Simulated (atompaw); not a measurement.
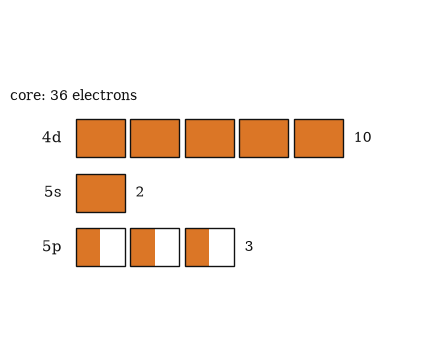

The valence shells of the reference configuration: a box for each of the 2l + 1 orbitals, shaded by the share of the shell that is filled, with the electron count at the right.

Pseudopotential generation for Sb

System: antimony (Sb, Z = 51), core [Kr], reference valence 4d10 5s2 5p3, valence charge 15.
Method: PAW (atompaw) potential, PBE, scalar-relativistic, made with atompaw 4.2.0.5.

Input file:
```
Sb 51
GGA-PBE scalarrelativistic loggrid 1500 logderivrange -4 5 226
5 5 4 0 0 0
5 1 3
0 0 0
c
c
c
c
v
c
c
c
v
c
v
2
2.40 2.00 1.60 1.50
y
-0.4
n
y
0.3
n
y
-2.1
n
custom polynom2 7 10 vanderbiltortho sinc
bessel
1.65
1.65
2.40
2.40
1.20
2.40
```

The lines that ask for output files, and the closing END, are left off the end of the input.

Run as:
```bash
atompaw < Sb.input > Sb.log
```

Log:
```
 Completed calculations for Sb (AE)

 Exchange-correlation type: GGA, Perdew-Burke-Ernzerhof

 Radial integration grid is logarithmic
 r0 =   1.7079462E-04 h =   8.7105254E-03   n =      1500 rmax =   8.0000000E+01

 Scalar relativistic calculation

 AEatom converged in  32 iterations
   nz     =  51.00
   delta  =       5.686923843717E-17

 All Electron Orbital energies:
  n  l      occupancy      energy
  1  0      2.0000000E+00 -2.2274354E+03
  2  0      2.0000000E+00 -3.3894963E+02
  3  0      2.0000000E+00 -6.6452300E+01
  4  0      2.0000000E+00 -1.0939119E+01
  5  0      2.0000000E+00 -9.4305315E-01
  2  1      6.0000000E+00 -3.0428394E+02
  3  1      6.0000000E+00 -5.5153219E+01
  4  1      6.0000000E+00 -7.4812156E+00
  5  1      3.0000000E+00 -3.5485471E-01
  3  2      1.0000000E+01 -3.7915629E+01
  4  2      1.0000000E+01 -2.4627677E+00

 Total energy
   Total                    :   -12962.90175608616482

 ---
 Completed calculations for Sb (SC)

 Exchange-correlation type: GGA, Perdew-Burke-Ernzerhof

 Radial integration grid is logarithmic
 r0 =   1.7079462E-04 h =   8.7105254E-03   n =      1500 rmax =   8.0000000E+01

 Scalar relativistic calculation

 SCatom converged in   3 iterations
   nz     =  51.00
   delta  =       4.505148751465E-17

 Valence Electron Orbital energies:
  n  l      occupancy      energy
   5  0      2.0000000E+00 -9.4305315E-01
   5  1      3.0000000E+00 -3.5485471E-01
   4  2      1.0000000E+01 -2.4627677E+00

 Total energy
   Total                    :   -12962.90175608795653
   Valence                  :     -475.53489192074642

 PAW parameters:
       lmax =            2
         rc =    2.4116875790394134
        irc =         1098
   rc_shape =    2.0085066673786489
    rc_vloc =    1.6014287833354279
    rc_core =    1.5066909725558342
   Vloc: truncated form - Vps(r)=A.sin(qr)/r for r<rc
   Projector type: improved polynomial pseudization + Vanderbilt ortho.
   Sinc^2 compensation charge shape zeroed at   2.0085E+00

 Number of basis functions     6
 No.   n  nodes  l      Energy         Cp coeff         Occ
  1    5    4    0   -0.9430532E+00 -0.2388800E+04  0.2000000E+01
  2  999    5    0   -0.4000000E+00 -0.3687423E+03  0.0000000E+00
  3    5    3    1   -0.3548547E+00  0.4434413E+03  0.3000000E+01
  4  999    4    1    0.3000000E+00  0.8655054E+02  0.0000000E+00
  5    4    1    2   -0.2462768E+01 -0.1092735E+00  0.1000000E+02
  6  999    2    2   -0.2100000E+01  0.5074992E+01  0.0000000E+00

 Eigenvalues of overlap operator (in the basis of projectors):
    1       -5.51930731E-01
    2        6.32825471E-01
    3        1.07216929E+00
    4        1.13400797E+03
    5        3.28660672E+03
    6        1.56865423E+05

The overlap operator has at least one negative eigenvalue!
It might be not positive definite...
Program is stopping.
This probably means that your projectors are too similar
or that your PAW basis is incomplete.
Advice: try to change your input parameters (f.i. : reference energies).
```

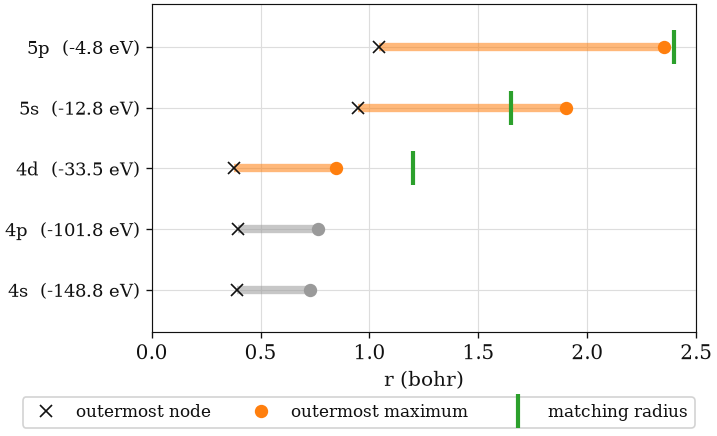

Outer shells of the all-electron reference atom: each bar runs from the outermost node (or the nucleus) to the outermost maximum of u(r); the tick is the radius chosen for the pseudo-wave. Shells without a tick have no pseudo-wave of their own. Levels, nodes and maxima are from ld1.x, scalar-relativistic.

- Radii against the shells: 4d: 1.20 bohr, outside the maximum; 5s: 1.65 bohr, between node and maximum; 5p: 2.40 bohr, outside the maximum.

What the run reported:

| quantity | value |
| --- | --- |
| outcome | ended with an error |
| hardware | 1 CPU thread, shared host |
| wall time | 2.6 s |

What went wrong:

The generator stopped with the message “atompaw: The overlap operator has at least one negative eigenvalue!”. In words: the overlap operator built from these waves and projectors is not positive definite.
